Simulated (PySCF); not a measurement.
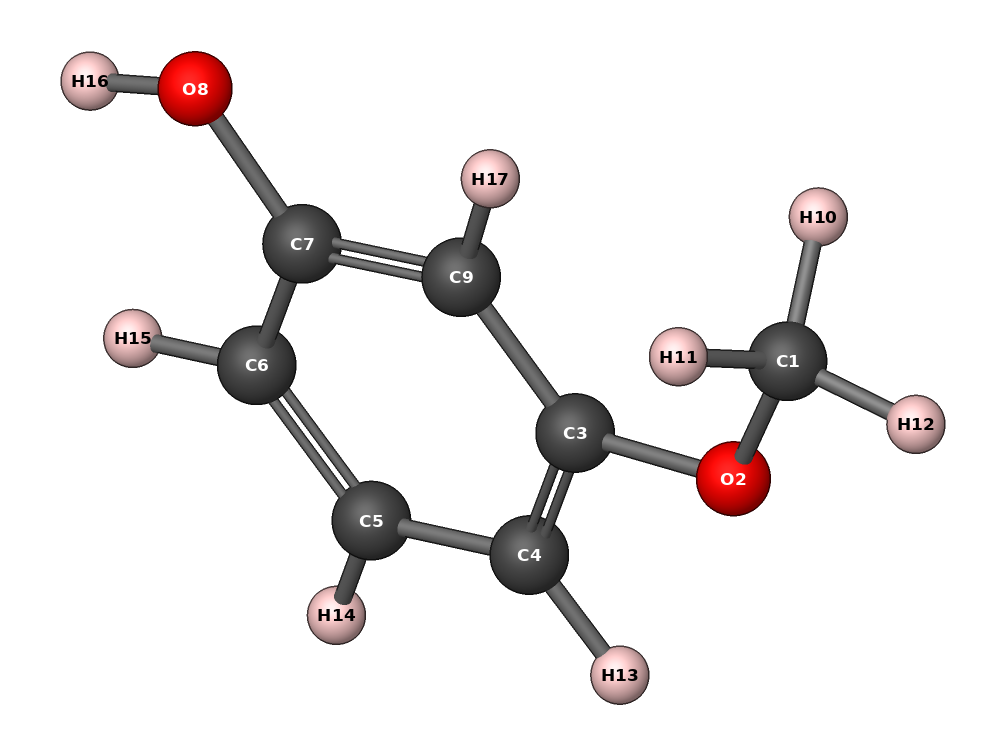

The questions are on isotropic NMR shieldings of the H atoms. Geometry: an end point of a reaction path computed with GFN2-xTB. Properties computed with GIAO PBE0/pcSseg-1 NMR shielding, non-relativistic, gas phase (PySCF 2.14.0).

**Which H atom is the most shielded (lowest chemical shift)?**

H10, H11 (27.98 ppm).

**Which H atom is the least shielded (highest chemical shift)?**

H14 (24.38 ppm).

**How wide is the range of H shifts?**

3.60 ppm.

List the isotropic NMR shieldings of the H atoms.

| atom | σ (ppm) |
| --- | --- |
| H10 | 27.98 |
| H11 | 27.98 |
| H12 | 27.47 |
| H13 | 24.98 |
| H14 | 24.38 |
| H15 | 25.46 |
| H16 | 27.44 |
| H17 | 25.39 |

Time and hardware: the PBE0/pcSseg-1 NMR shielding run behind this (17 atoms in its input) took 27 s of wall time on one thread of Intel Xeon at 2.6 GHz, with a peak memory of 0.93 GiB. The host was shared, so the time is rough.
